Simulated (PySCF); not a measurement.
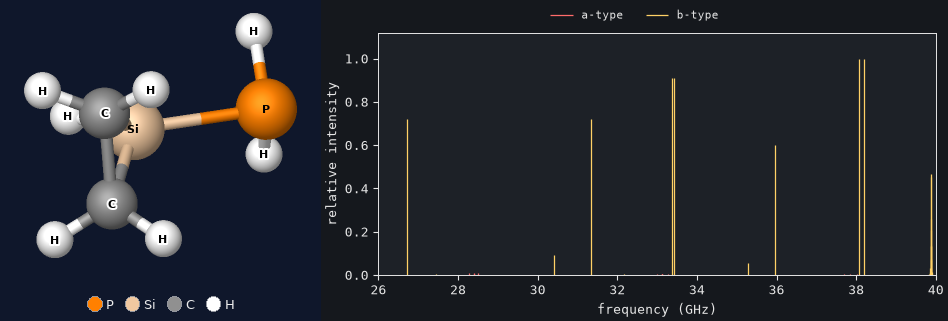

C₂H₇PSi, SMILES P[SiH]1CC1. Simulated rotational absorption lines between 26 and 40 GHz at 2 K: rigid rotor with the equilibrium constants and dipole of one optimised conformer (PBE0-D3(BJ)/def2-SVP, PySCF), commonest isotopes; no centrifugal distortion, hyperfine structure, internal rotation or nuclear-spin weights; lines within 1 MHz of each other are summed. Lines of different type are drawn apart.

Q: What are the rotational constants, and what kind of rotor is it?

A: Rotational constants A, B, C = 10.34, 2.386, 2.347 GHz; Ray's κ = −0.99, a near-prolate asymmetric top.

Q: Which dipole components drive the lines?

A:
|μa|, |μb|, |μc| = 0.08, 0.69, 0.01 D; b-type lines carry 99 % of the intensity in this range.

Caveats: coarse grid, loose stop and no frequency check, small forces are noise and the end may be a saddle.

Timing: the PBE0-D3(BJ)/def2-SVP geometry optimisation behind this (11 atoms in its input) took 15 s (wall time) on one thread of Arm Neoverse V1, with a peak memory of 0.39 GiB. The host was shared with other jobs, which can slow a run.
